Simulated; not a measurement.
```yaml
crystal:
  lattice:
    - [8.89836, 0.00000, 0.00000]
    - [0.00000, 8.89836, 0.00000]
    - [0.00000, 0.00000, 8.89836]
  atoms:
    - { symbol: Cr, position: [0.50000, 0.50000, 0.50000] }
    - { symbol: Tl, position: [0.00000, 0.00000, 0.00000] }
    - { symbol: I, position: [0.80247, 0.50000, 0.50000] }
    - { symbol: I, position: [0.19753, 0.50000, 0.50000] }
    - { symbol: I, position: [0.50000, 0.80247, 0.50000] }
    - { symbol: I, position: [0.50000, 0.19753, 0.50000] }
    - { symbol: I, position: [0.50000, 0.50000, 0.80247] }
    - { symbol: I, position: [0.50000, 0.50000, 0.19753] }
```

Space group Pm-3m; a structure generated by program, which may or may not match a known phase; spin-polarised.

The calculation used an electronic-structure code, DFT PBE, scalar-relativistic, plane waves, PAW.

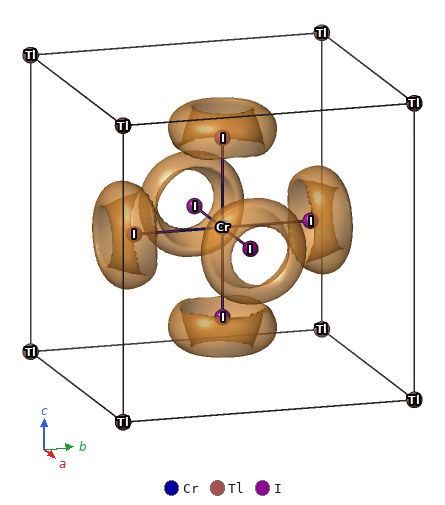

TlCrI6. Isosurface of the electron localisation function at 0.75 (orange), seen slightly off an axis. Core shells and regions of very low density are left out. Sticks mark near contacts.

**Where are the electrons localised?**

The surface consists of six regions wrapped around I (the valence shell of each), counted in one cell of 8 atoms. Regions shared between cells count once.

Values along some short contacts:
Cr–I (2.69 Å): the ELF peaks at about 0.75 in the valence shell of I, 1.2 Å from its nucleus, and is about 0.70 at the midpoint.

The PBE cell relaxation behind this (8 atoms in its input) took 8.3 min of wall time on one thread of Intel Xeon Platinum 8488C (Sapphire Rapids), with a peak memory of 1.6 GiB. Command: `dft run input.yaml --threads 1 --pin off --max-ram 2560MiB --backend cpu --events-out ev --progress --plain --runs-dir out`. The host was shared with other jobs. The program was a development build.
